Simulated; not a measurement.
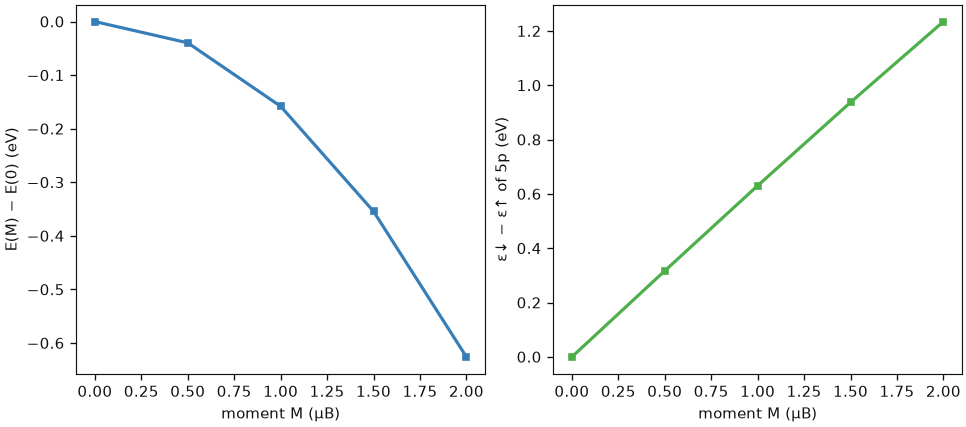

For I⁺ in [Kr] 4d10 5s2 5p4, the spin moment of the 5p shell is fixed at a series of values. All numbers are computed, not measured: scalar-relativistic Kohn-Sham, BLYP, spin-polarised, spherical densities, finite nucleus (the in-house radial solver). The plot shows the energy and the exchange splitting.

**Describe both curves.**

The energy falls with the moment, to −0.626 eV at M = 2 μB, the largest moment run, in line with Hund's first rule (at fractional spins the functional's fractional-spin error adds to the fall). A fit E = −I M²/4 gives an exchange integral I of about 0.63 eV, and the exchange splitting grows nearly in proportion to M, to 1.23 eV (0.62 eV per μB).

Run times: 5 timed runs behind this needed 0.17 to 0.22 s of wall time each (median 0.18 s), on one thread (processor not recorded).
